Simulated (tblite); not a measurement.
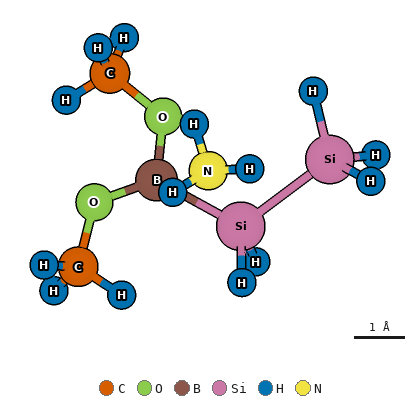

**Figure 1.** The structure (ball-and-stick view, seen at a tilt). Bond lengths as drawn: B–O 1.36 Å, B–Si 1.96 Å, C–H 1.09 Å, C–O 1.40 to 1.41 Å, H–N 1.01 Å, H–Si 1.47 to 1.49 Å and Si–Si 2.30 Å.

# Run report: C₂H₁₄BNO₂Si₂, frequency calculation

- system: C₂H₁₄BNO₂Si₂
- method: GFN2-xTB harmonic vibrations, gas phase (tblite 0.8.0)

The input
```
{"job": {"kind": "ir", "xc": "GFN2-xTB", "basis": "xTB"}, "charge": 0, "multiplicity": 1}
C     -2.805325    -0.003567     0.585180
O     -1.718188     0.860677     0.411235
B     -0.476881     0.476486     0.009668
O      0.449121     1.455404    -0.150077
C      0.188800     2.826057     0.059006
Si     0.216646    -1.318332    -0.388257
Si     2.496893    -1.547268    -0.151676
H     -3.265150     0.208336     1.554009
H     -2.498292    -1.051714     0.547468
H     -3.541930     0.180142    -0.202335
H      0.848581     3.395939    -0.597405
H      0.399365     3.090177     1.099188
H     -0.853307     3.064516    -0.160116
H     -0.463998    -2.441951     0.291397
H     -0.088811    -1.678494    -1.802978
H      2.898506    -2.707192     0.657487
H      3.168143    -0.406934     0.485921
H      3.209447    -1.735728    -1.421137
N      0.589859    -0.821755     2.474323
H      1.282025    -1.471203     2.824497
H      0.982396     0.109424     2.517094
H     -0.218234    -0.856979     3.082529
```

The first line tells a small driver script what to run in tblite; the rest is the geometry in Å.

Machine: 1 CPU thread, shared host.

Launch command:
```bash
OMP_NUM_THREADS=1 python <driver script> task.json out
```

The program's output
```
mode    cm-1     km/mol
  1     -12.9      0.35
  2      13.8      1.43
  3      39.0      0.07
  4      53.2      1.57
  5      59.2      0.02
  6      65.1      0.32
  7      76.2      0.13
  8      90.0      0.92
  9     108.7     11.88
 10     150.7      8.43
 11     160.2     17.76
 12     167.0      4.32
 13     178.6     14.88
 14     182.7      7.74
 15     204.4     16.72
 16     333.4     13.44
 17     385.9     72.56
 18     409.4     34.48
 19     429.1      4.96
 20     457.9     14.17
 21     497.2      4.47
 22     504.7      6.28
 23     603.4      8.23
 24     632.2     28.64
 25     687.3    695.50
 26     805.9    386.72
 27     837.7     87.04
 28     840.1    131.22
 29     882.1    235.68
 30     989.6     21.36
 31    1030.6     43.88
 32    1125.6     15.50
 33    1130.5    225.31
 34    1136.6     22.31
 35    1141.9      5.15
 36    1149.3     28.02
 37    1211.2    291.44
 38    1239.6    287.36
 39    1400.1      2.90
 40    1417.2     13.13
 41    1470.4      3.36
 42    1473.1      0.60
 43    1480.5      3.44
 44    1481.8      3.51
 45    1567.7     29.62
 46    1572.3     28.35
 47    2015.5    381.23
 48    2105.9    248.25
 49    2182.4    458.10
 50    2194.9    421.31
 51    2211.2    180.04
 52    2944.3     19.15
 53    2945.0     51.47
 54    2958.0     32.64
 55    2965.2     45.43
 56    2978.1     26.32
 57    2982.3     31.64
 58    3433.3      4.56
 59    3485.5      1.17
 60    3489.2      0.29
ZPE 423.341  H(298)-E 469.856  G(298)-E 310.279 kJ/mol  S 535.22 J/(mol K)
```

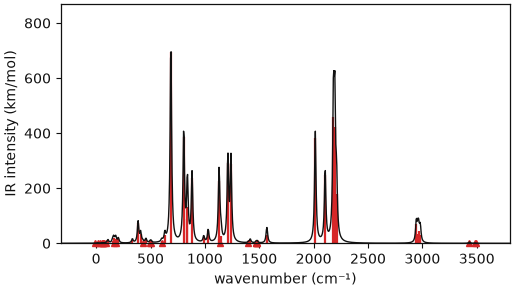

**Figure 2.** Harmonic infrared spectrum, unscaled: sticks (degenerate modes added up, dark ones marked on the axis) with a Lorentzian envelope of 16 cm⁻¹ full width, scaled to the tallest stick; imaginary modes are drawn at negative wavenumbers. 60 modes from 13i to 3489 cm⁻¹, 1 imaginary beyond 8i (13i cm⁻¹): not a clean minimum; so soft a mode can be a shallow saddle, an incomplete relaxation or noise of the force constants. The strongest line is at 687 cm⁻¹ (696 km/mol).

Results in brief

- outcome: converged
- total energy: −740.0293 eV
- zero-point energy: 101.1810 kcal/mol
- wall time: 1.2 s
- peak memory: 0.33 GiB

Hardware: one thread of Arm Neoverse V1. The machine was shared with other jobs.
